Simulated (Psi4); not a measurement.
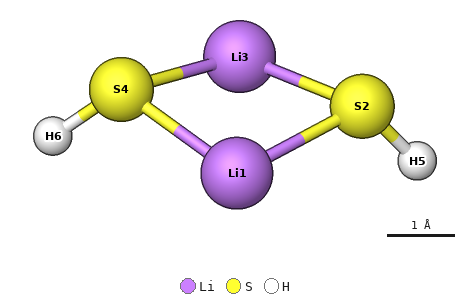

*The structure (ball-and-stick view, seen at a tilt; atoms are numbered from 1 in the order of the input). Sticks mark near contacts.*

Bond lengths as drawn: H–S 1.34 to 1.37 Å and Li–S 2.30 to 2.39 Å.

Single-point calculation, with input and output: Li₂H₂S₂

- system: Li₂H₂S₂ ((LiSH)2 ring)
- method: AQCC/3-21G, RHF (Psi4 1.11)

The atoms were displaced at random from an optimised geometry.

The input (h2li2s2_ase.py):
```python
import numpy as np
from ase.calculators.psi4 import Psi4
from ase.io import read

mol = read('h2li2s2.xyz')
calc = Psi4(atoms=mol, method='aqcc', basis='3-21G', memory='1600MB', num_threads=1, charge=0, multiplicity=1, label='h2li2s2', reference='rhf')
calc.psi4.set_options({'scf_type': 'disk_df'})
mol.calc = calc

print(f'energy: {mol.get_potential_energy():.6f} eV')
```

File h2li2s2.xyz:
```
6
H2Li2S2
Li     0.634867    -0.758675    -1.016094
S      1.674444     0.260432     0.875827
Li    -0.631027     0.631707     1.163032
S     -1.557121    -0.948149    -0.348249
H      2.406302     1.361448     0.633438
H     -2.484505    -0.453460    -1.223836
```

Hardware: 1 thread of Intel Xeon @ 3.00GHz (Skylake/Cascade Lake), 64 GiB of memory available, shared host.

Run as:
```bash
python h2li2s2_ase.py
```

The program's output:
```
=> Loading Basis Set <=

    Name: 3-21G
    Role: ORBITAL
    Keyword: BASIS

         ---------------------------------------------------------
                                   SCF
                              RHF Reference
                        1 Threads,   1525 MiB Core
         ---------------------------------------------------------

  ==> Geometry <==

    Molecular point group: c1
    Full point group: C1

    Geometry (in Angstrom), charge = 0, multiplicity = 1:

       Center              X                  Y                   Z               Mass
    ------------   -----------------  -----------------  -----------------  -----------------
         LI           0.588622436787    -0.484103706983    -1.232411936963     7.016003436600
         S            1.628199436787     0.535003293017     0.659509063037    31.972071174400
         LI          -0.677271563213     0.906278293017     0.946714063037     7.016003436600
         S           -1.603365563213    -0.673577706983    -0.564566936963    31.972071174400
         H            2.360057436787     1.636019293017     0.417120063037     1.007825032230
         H           -2.530749563213    -0.178888706983    -1.440153936963     1.007825032230

  Running in c1 symmetry.

  Rotational constants: A =      0.52601  B =      0.07244  C =      0.06515 [cm^-1]
  Rotational constants: A =  15769.28856  B =   2171.56722  C =   1953.02754 [MHz]
  Nuclear repulsion =  100.020128548592609

  Charge       = 0
  Multiplicity = 1
  Electrons    = 40
  Nalpha       = 20
  Nbeta        = 20

  ==> Algorithm <==

  SCF Algorithm Type is DISK_DF.
  DIIS enabled.
  MOM disabled.
  Fractional occupation disabled.
  Guess Type is SAD.
  Energy threshold   = 1.00e-08
  Density threshold  = 1.00e-08
  Integral threshold = 1.00e-12

  ==> Primary Basis <==

  Basis Set: 3-21G
    Blend: 3-21G
    Number of shells: 28
    Number of basis functions: 48
    Number of Cartesian functions: 48
    Spherical Harmonics?: false
    Max angular momentum: 1

   => Loading Basis Set <=

    Name: (3-21G AUX)
    Role: JKFIT
    Keyword: DF_BASIS_SCF

  ==> Integral Setup <==

  ==> DiskDFJK: Density-Fitted J/K Matrices <==

    J tasked:                  Yes
    K tasked:                  Yes
    wK tasked:                  No
    Integrals threads:           1
    Memory [MiB]:             1144
    Algorithm:                Core
    Integral Cache:           NONE
    Schwarz Cutoff:          1E-12
    Fitting Condition:       1E-10

   => Auxiliary Basis Set <=

  Basis Set: (3-21G AUX)
    Blend: DEF2-UNIVERSAL-JKFIT
    Number of shells: 122
    Number of basis functions: 470
    Number of Cartesian functions: 470
    Spherical Harmonics?: false
    Max angular momentum: 4

  Minimum eigenvalue in the overlap matrix is 5.3513215463E-03.
  Reciprocal condition number of the overlap matrix is 1.1260694230E-03.
    Using symmetric orthogonalization.

  ==> Pre-Iterations <==

  SCF Guess: Superposition of Atomic Densities via on-the-fly atomic UHF (no occupation information).

   -------------------------
    Irrep   Nso     Nmo
   -------------------------
     A         48      48
   -------------------------
    Total      48      48
   -------------------------

  ==> Iterations <==

                           Total Energy        Delta E     RMS |[F,P]|

   @DF-RHF iter SAD:  -806.42474589159644   -8.06425e+02   0.00000e+00
   @DF-RHF iter   1:  -807.15115110047213   -7.26405e-01   7.96834e-03 DIIS/ADIIS
   @DF-RHF iter   2:  -807.25311192642744   -1.01961e-01   3.04448e-03 DIIS/ADIIS
   @DF-RHF iter   3:  -807.26480135662848   -1.16894e-02   2.24335e-04 DIIS/ADIIS
   @DF-RHF iter   4:  -807.26499990560217   -1.98549e-04   5.84789e-05 DIIS
   @DF-RHF iter   5:  -807.26501582253343   -1.59169e-05   8.29033e-06 DIIS
   @DF-RHF iter   6:  -807.26501622553803   -4.03005e-07   1.78654e-06 DIIS
   @DF-RHF iter   7:  -807.26501624321452   -1.76765e-08   5.15000e-07 DIIS
   @DF-RHF iter   8:  -807.26501624429090   -1.07639e-09   1.21803e-07 DIIS
   @DF-RHF iter   9:  -807.26501624438072   -8.98126e-11   2.69853e-08 DIIS
   @DF-RHF iter  10:  -807.26501624438629   -5.57066e-12   4.30913e-09 DIIS
  Energy and wave function converged.

  ==> Post-Iterations <==

    Orbital Energies [Eh]
    ---------------------

    Doubly Occupied:

       1A    -91.255635     2A    -91.252404     3A     -8.851471
       4A     -8.848369     5A     -6.527756     6A     -6.524787
       7A     -6.524157     8A     -6.523684     9A     -6.521017
      10A     -6.520602    11A     -2.435241    12A     -2.432452
      13A     -0.901231    14A     -0.894775    15A     -0.509734
      16A     -0.479965    17A     -0.366182    18A     -0.358716
      19A     -0.353856    20A     -0.332957

    Virtual:

      21A      0.018342    22A      0.030083    23A      0.063869
      24A      0.070949    25A      0.083661    26A      0.100089
      27A      0.108917    28A      0.139437    29A      0.161497
      30A      0.201482    31A      0.232384    32A      0.242950
      33A      0.248712    34A      0.298666    35A      0.317776
      36A      0.322669    37A      0.377465    38A      0.404629
      39A      0.744182    40A      0.773376    41A      0.811913
      42A      0.842096    43A      0.864415    44A      0.898133
      45A      1.002923    46A      1.005545    47A      1.255519
      48A      1.267221

    Final Occupation by Irrep:
              A
    DOCC [    20 ]
    NA   [    20 ]
    NB   [    20 ]

  @DF-RHF Final Energy:  -807.26501624438629

   => Energetics <=

    Nuclear Repulsion Energy =            100.0201285485926093
    One-Electron Energy =               -1317.7403113735219904
    Two-Electron Energy =                 410.4551665805431639
    Total Energy =                       -807.2650162443862882

Computation Completed

Properties will be evaluated at   0.000000,   0.000000,   0.000000 [a0]

Properties computed using the SCF density matrix

 Multipole Moments:

 ------------------------------------------------------------------------------------
     Multipole            Electronic (a.u.)      Nuclear  (a.u.)        Total (a.u.)
 ------------------------------------------------------------------------------------

 L = 1.  Multiply by 2.5417464519 to convert [e a0] to [Debye]
 Dipole X            :         -0.1422509           -0.0742616           -0.2165124
 Dipole Y            :          0.3578148            0.9570777            1.3148925
 Dipole Z            :         -0.2145611           -0.6822922           -0.8968533
 Magnitude           :                                                    1.6062894

 ------------------------------------------------------------------------------------

	total time  =          0 seconds =       0.00 minutes
 MINTS: Wrapper to libmints.

   Calculation information:
      Number of threads:                 1
      Number of atoms:                   6
      Number of AO shells:              28
      Number of SO shells:              28
      Number of primitives:             54
      Number of atomic orbitals:        48
      Number of basis functions:        48

      Number of irreps:                  1
      Integral cutoff                 1.00e-12
      Number of functions per irrep: [  48 ]

 OEINTS: Overlap, kinetic, potential, dipole, and quadrupole integrals
         stored in file 35.

      Computing two-electron integrals...done
      Computed 623019 non-zero two-electron integrals.
        Stored in file 33.

        ==> Transform all two-electron integrals <==

	Presorting SO-basis two-electron integrals.
	Sorting File: SO Ints (nn|nn) nbuckets = 1
	Constructing frozen core operators
	Starting first half-transformation.
	Sorting half-transformed integrals.
	First half integral transformation complete.
	Starting second half-transformation.
	Two-electron integral transformation complete.

	total time  =          1 seconds =       0.02 minutes

        **********************************************************
        *                                                        *
        *                   CCSD Integral Sort                   *
        *                                                        *
        **********************************************************

        CC integral sort will use                     10.05 mb

        Number of (ab|cd) temporary files:                2
        Number of (ab|ci) temporary files:                3
        Starting temporary file number:                 270

        Initial sort........done.

        Sort (IJ|KL)........done.
        Sort (IJ|KA) 1/2....done.
        Sort (IJ|KA) 2/2....done.
        Sort (IA|JB)........done.
        Sort (IJ|AB)........done.
        Sort (IA|BC) 1/3....done.
        Sort (IA|BC) 2/3....done.
        Sort (IA|BC) 3/3....done.
        Sort (AB|CD) 1/2....done.
        Sort (AB|CD) 2/2....done.

	total time  =          0 seconds =       0.00 minutes

        *******************************************************
        *                                                     *
        *                        AQCC                         *
        *         Averaged Quadratic Coupled Cluster          *
        *                                                     *
        *                                                     *
        *******************************************************

  ==> Input parameters <==

        Freeze core orbitals?                  no
        Use frozen natural orbitals?           no
        r_convergence:                  1.000e-07
        e_convergence:                  1.000e-06
        Number of DIIS vectors:                 8
        Number of frozen core orbitals:         0
        Number of active occupied orbitals:    20
        Number of active virtual orbitals:     28
        Number of frozen virtual orbitals:      0

  ==> Memory <==

        available memory =                           1525.88 mb
        minimum memory requirements for QCISD =         7.21 mb
        (T) algorithm:                                  6.80 mb (low-memory)
        memory requirements for QCISD(T) =              6.80 mb

  ==> Define tiling <==

        v(ab,cd) diagrams will be evaluated in   1 blocks.
        v(ab,ci) diagrams will be evaluated in   1 blocks over ov2.
        v(ab,ci) diagrams will be evaluated in   1 blocks over ov.

  Allocate cpu memory (    10.56 mb).....done.
  Initialize cpu memory..................done.

  Begin AQCC iterations

   Iter  DIIS          Energy       d(Energy)          |d(T)|     time
      0   0 1   -0.1328089380   63.5418655670    0.2206095177        0
      1   1 1   -0.1473992973   -0.0145903592    0.0547011049        0
      2   2 1   -0.1546897939   -0.0072904967    0.0217763211        0
      3   3 1   -0.1561147621   -0.0014249682    0.0067240686        0
      4   4 1   -0.1562205701   -0.0001058080    0.0021007335        0
      5   5 1   -0.1562320427   -0.0000114725    0.0006531657        0
      6   6 1   -0.1562329800   -0.0000009373    0.0002274806        0
      7   7 1   -0.1562330979   -0.0000001178    0.0000645171        0
      8   8 1   -0.1562331079   -0.0000000100    0.0000223502        1
      9   8 2   -0.1562331091   -0.0000000012    0.0000077653        0
     10   8 3   -0.1562331092   -0.0000000001    0.0000030667        0
     11   8 4   -0.1562331092   -0.0000000000    0.0000011099        0
     12   8 5   -0.1562331092   -0.0000000000    0.0000003907        0
     13   8 6   -0.1562331092   -0.0000000000    0.0000001264        0
     14   8 7   -0.1562331092   -0.0000000000    0.0000000502        0

  AQCC iterations converged!

  AQCC variational energy:      -0.156233109231
  AQCC transition energy:       -0.156233109098

        OS SCS-MP2 correlation energy:          -0.126411026595
        SS SCS-MP2 correlation energy:          -0.009155471959
        SCS-MP2 correlation energy:             -0.135566498554
      * SCS-MP2 total energy:                 -807.400582742940

        OS MP2 correlation energy:              -0.105342522163
        SS MP2 correlation energy:              -0.027466415876
        MP2 correlation energy:                 -0.132808938038
      * MP2 total energy:                     -807.397825182424

        OS AQCC correlation energy:             -0.130505686891
        SS AQCC correlation energy:             -0.025727422208
        AQCC correlation energy:                -0.156233109231
      * AQCC total energy:                    -807.421249353617

  Total time for AQCC iterations:       0.79 s (user)
                                        0.42 s (system)
                                           1 s (total)

  Time per iteration:                   0.06 s (user)
                                        0.03 s (system)
                                        0.07 s (total)

	total time  =          1 seconds =       0.02 minutes
```

Standard output:
```
energy: -21971.051300 eV
```

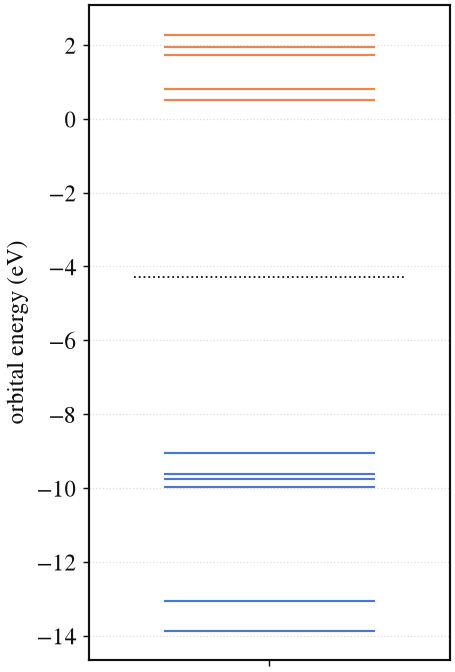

*Orbital energies near the frontier (SCF reference); the dotted line parts filled from empty levels, and levels within 0.02 eV of each other stand side by side.*

Highest filled −9.06 eV, lowest empty 0.50 eV, 9.56 eV apart.

Results in brief:

- outcome: converged
- total energy: −807.421249 hartree
- SCF energy: −807.265016 hartree
- MP2 energy: −807.397825 hartree
- correlation energy: −0.156233 hartree
- basis functions: 48
- HOMO of the SCF reference: −9.06 eV
- LUMO of the SCF reference: 0.50 eV
- wall time: 4.2 s
- peak memory: 0.24 GiB
